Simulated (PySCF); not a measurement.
## Electronic structure of C$_{6}$H$_{13}$BOSi in real space

```yaml
atoms:
  - { symbol: C, position_ang: [-2.7516, -0.5801, 0.5054] }
  - { symbol: C, position_ang: [-1.4238, 0.0582, 0.1053] }
  - { symbol: C, position_ang: [-1.2976, 0.1179, -1.4141] }
  - { symbol: C, position_ang: [-0.2504, -0.7235, 0.7214] }
  - { symbol: C, position_ang: [1.0643, -0.0570, 0.4525] }
  - { symbol: C, position_ang: [1.4596, 1.0996, 1.0194] }
  - { symbol: B, position_ang: [2.8640, 1.5586, 0.5145] }
  - { symbol: O, position_ang: [3.3874, 0.6882, -0.3824] }
  - { symbol: Si, position_ang: [2.4451, -0.6252, -0.7177] }
  - { symbol: H, position_ang: [-2.8085, -1.6015, 0.1345] }
  - { symbol: H, position_ang: [-2.8612, -0.6011, 1.5877] }
  - { symbol: H, position_ang: [-3.5841, -0.0173, 0.0887] }
  - { symbol: H, position_ang: [-1.3948, 1.0810, 0.4965] }
  - { symbol: H, position_ang: [-1.2940, -0.8861, -1.8345] }
  - { symbol: H, position_ang: [-0.3744, 0.6163, -1.7007] }
  - { symbol: H, position_ang: [-2.1337, 0.6676, -1.8419] }
  - { symbol: H, position_ang: [-0.4097, -0.7847, 1.8022] }
  - { symbol: H, position_ang: [-0.2505, -1.7392, 0.3202] }
  - { symbol: H, position_ang: [0.8343, 1.6149, 1.7393] }
  - { symbol: H, position_ang: [3.4666, 2.5179, 0.8116] }
  - { symbol: H, position_ang: [3.1723, -1.8069, -0.2683] }
  - { symbol: H, position_ang: [2.1302, -0.5782, -2.1406] }
```

Geometry: GFN2-xTB.

Level of theory: PySCF 2.14.0, PBE0/pcSseg-1, SCF density, gas phase, non-relativistic.

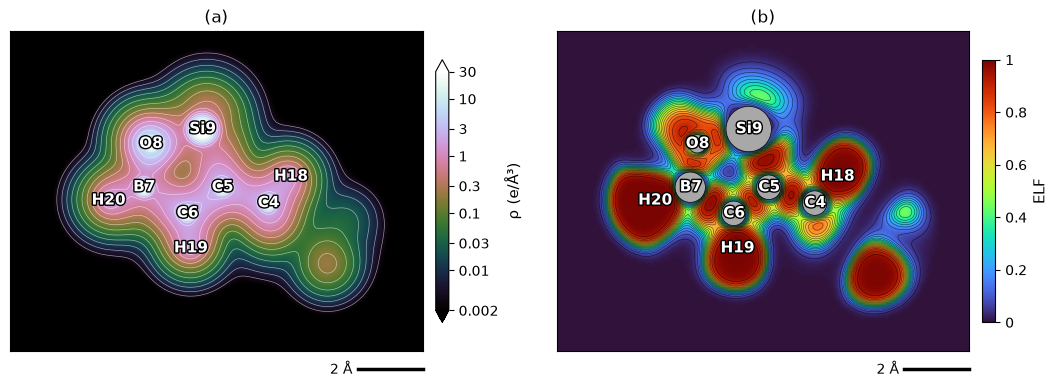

Figure 1. (a) electron density; (b) electron localisation function on the plane of atoms C5, C6 and B7. Grey discs cover the atomic cores in the ELF map.

### Describe what can be read from this map.

The section cuts through C, B, O, Si and H sites. C–C (1.35 Å): ρ is about 2.2 e/Å³ halfway; the ELF peaks at about 0.90 between the atoms, as expected for a covalent bond. B–O (1.35 Å): ρ is about 2.1 e/Å³ halfway; the ELF peaks at about 0.90 between the atoms, as expected for a short, strongly polar bond. C–B (1.56 Å): ρ at the midpoint is about 1.4 e/Å³; the ELF peaks at about 1 between the atoms, as expected for a covalent bond. Si–O (1.65 Å): ρ is about 1.1 e/Å³ halfway; the ELF peaks at about 0.85 between the atoms (a polar covalent bond). C–Si (1.90 Å): the density is about 0.93 e/Å³ at the midpoint; the ELF peaks at about 0.95 between the atoms; a covalent bond. The ELF also peaks beside O8, away from the bonds: lone-pair regions.

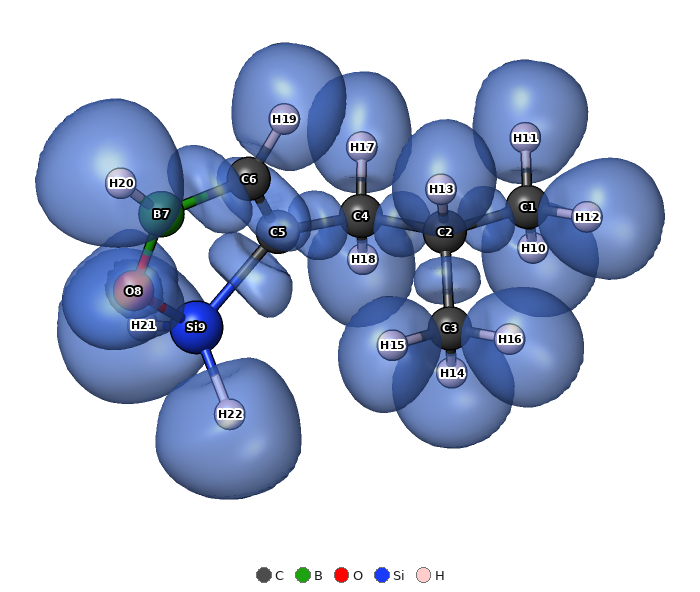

Figure 2. Isosurface of the ELF at 0.75 (blue), seen at a tilt. Core shells and regions of very low density are left out.

### Describe the localisation domains.

At this value the surface marks out one region between bonded B–C atoms (shared pairs), five regions between bonded C–C atoms (shared pairs), one region between bonded C–Si atoms (shared pairs), 13 regions around hydrogen nuclei and one region on O in which the atom's valence shell and bonds are merged.

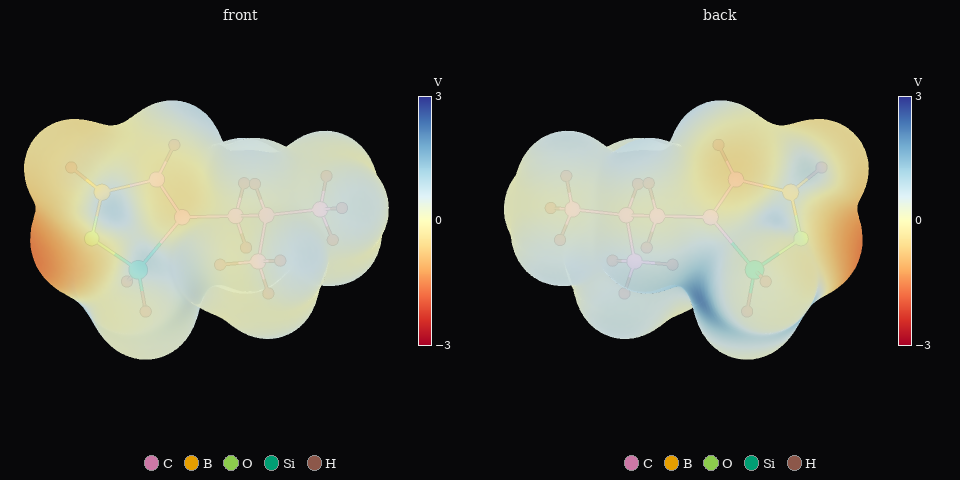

Figure 3. The molecular electrostatic potential painted on the density surface at 0.002 e/bohr³, seen from the front and from behind; red is negative and blue positive.

### Which sites attract a positive test charge, and which a negative one?

A positive charge is drawn to the negative regions and a negative charge to the positive ones. The most negative region (about −1.5 V) lies over O8, the most positive (about +2.0 V) over Si9. O8 is a likely acceptor of a hydrogen bond.

Timing: the PBE0/pcSseg-1 NMR shielding run behind this (22 atoms in its input) needed 56 s on one thread of Arm Neoverse V1, with a peak memory of 1 GiB. The host was shared with other jobs, which can slow a run.
